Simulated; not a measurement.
# Bond angles in 50SiO₂–43CaO–7P₂O₅ (mol %) glass

A 50SiO₂–43CaO–7P₂O₅ (mol %) glass at 2.58 g/cm³. 85 atoms were held at 4000 K as a melt, then quenched to 300 K at 30 K/ps, with the pair potential of Pedone and co-workers (2006). After that cell and atoms were relaxed with RPBE, which took the density from 2.70 to 2.58 g/cm³.

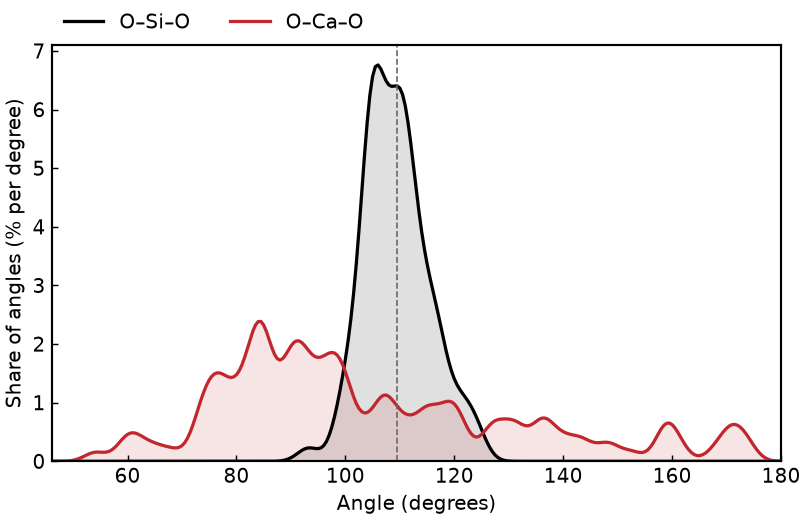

The O–Si–O angles average 109.3° with a standard deviation of 5.8°; every Si atom has four neighbours, and a regular tetrahedron has 109.5° (dashed). The O–Ca–O angles average 104.7° with a standard deviation of 27.8°; 5 of the 13 Ca atoms have five neighbours, 4 four and 4 six, counted to 2.8 Å. The curves are smoothed by 2°.

Unless a measurement is named, the values are calculated.

Run time: 2.5 min on 4 threads of Intel Xeon Platinum 8488C (Sapphire Rapids), shared host (cell relaxation, RPBE, Ca13Si15P4O53, 85 atoms, k-mesh 1×1×1, cutoff 420 eV).
